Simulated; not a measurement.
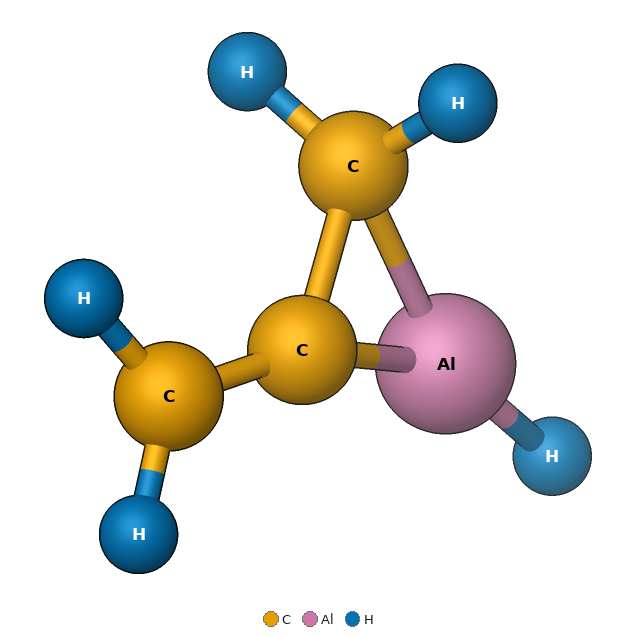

The computed structure is the end point of a PBE0-D4/def2-TZVP optimisation. No frequency run is at hand to confirm it as a minimum. Method: RKS PBE0-D4/def2-TZVPP.

Predict the main results.

The species is C₃H₅Al.
- HOMO energy (Kohn–Sham orbital): −6.33 eV
- LUMO energy (Kohn–Sham orbital): −1.59 eV
- HOMO–LUMO gap: 4.74 eV
- dispersion correction: −13.2 kJ/mol

A run of the PBE0-D4/def2-TZVPP calculation behind this (9 atoms in its input) took 2 s (wall time) on 2 threads of Intel Xeon Platinum 8488C. The host was shared with other jobs. The program was a development build.
